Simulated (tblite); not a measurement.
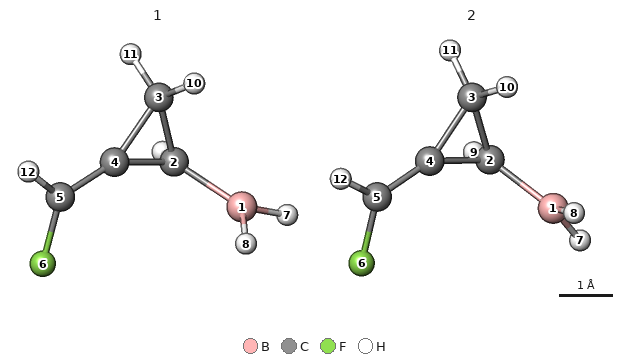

Two geometries of C₄H₆BF, drawn at one scale. One is the start of a relaxation, the other its converged end. A ball-and-stick model, seen at a tilt.

Theory: tblite 0.8.0, GFN2-xTB geometry optimisation, gas phase. 

### Which of the two is the end point?

Structure 2 is the relaxed one. The energy falls by 30.8 kJ/mol in 70 geometry steps. H8 moves most after the best rigid fit: 0.65 Å. Largest moves by element: H 0.65 Å, F 0.17 Å, C 0.09 Å, B 0.06 Å. Among the contacts that change: C2–H9 1.137 → 1.086 Å, C3–C4 1.491 → 1.448 Å, C3–H11 1.110 → 1.081 Å, B1–H7 1.197 → 1.168 Å. Bond angles that change, for instance: C4–C3–H11 111.8° → 118.8°, C4–C5–H12 119.4° → 126.0°, F6–C5–H12 117.0° → 111.8°. Groups turn about B1–C2 by about 35°. The run took 0.2 s on 1 thread of Arm Neoverse V2, with other jobs on the host.
